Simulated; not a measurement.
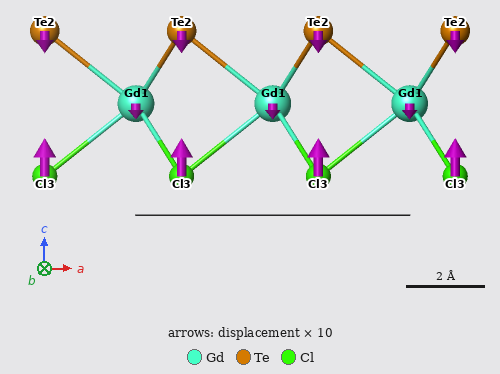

A relaxation of a slab of composition GdTeCl (coarse preliminary run). The starting structure is drawn; purple arrows show the displacements, magnified 10 times.

The picture is a ball-and-stick view of the 2 × 2 repeat of the cell, outlined in the plane, without the vacuum, seen along the b axis.

All numbers below come from DFT PBE+U+D3(BJ), scalar-relativistic, plane waves, PAW. Set-up: plane-wave cutoff 420 eV; k-point mesh 6 × 6 × 1; occupations gaussian; smearing width 0.1 eV; U Gd 6.0 eV; collinear spin; cell and atoms relaxed; force threshold 0.05 eV/Å; at most 80 steps.

> Atoms of which element are displaced furthest, and by how much?

Chlorine: up to 0.099 Å, against 0.058 Å for tellurium.

> What did the optimiser do to the structure, and how much energy did it gain?

The atom that moves furthest relative to the layer's centre is Cl3 (0.099 Å along the normal (+c)). Largest moves by element: Cl 0.099 Å, Te 0.058 Å, Gd 0.041 Å. In the plane the drawn cell goes a 8.145 → 8.141 Å (0.0 %), b 8.145 → 8.141 Å (0.0 %). Some distances before and after: Gd1–Cl3 3.006 → 2.920 Å, Gd1–Te2 3.006 → 2.995 Å. Bond angles that change, for instance: Gd1–Cl3–Gd1 85.3° → 88.4°, Cl3–Gd1–Cl3 85.3° → 88.4°, Te2–Gd1–Cl3 77.1° → 74.7°. After 5 accepted moves (6 points after the start) the energy has fallen by 53.2 meV per cell of the calculation. The largest force component goes from 0.7 to 0.00029 eV/Å. The SCF was repeated once at an unchanged geometry on a basis and grid sized afresh for the cell, which shifted the energy by less than 0.05 meV per cell of the calculation at most.

Cost: the PBE+U+D3(BJ) cell relaxation behind this (3 atoms in its input) needed 34 s on 4 threads of Arm Neoverse V2, with a peak memory of 1 GiB. The command was `dft run input.yaml --threads 4 --pin off --max-ram 10240MiB --backend cpu --events-out ev --progress --plain --runs-dir out`. The host was shared, and the program was a development build.
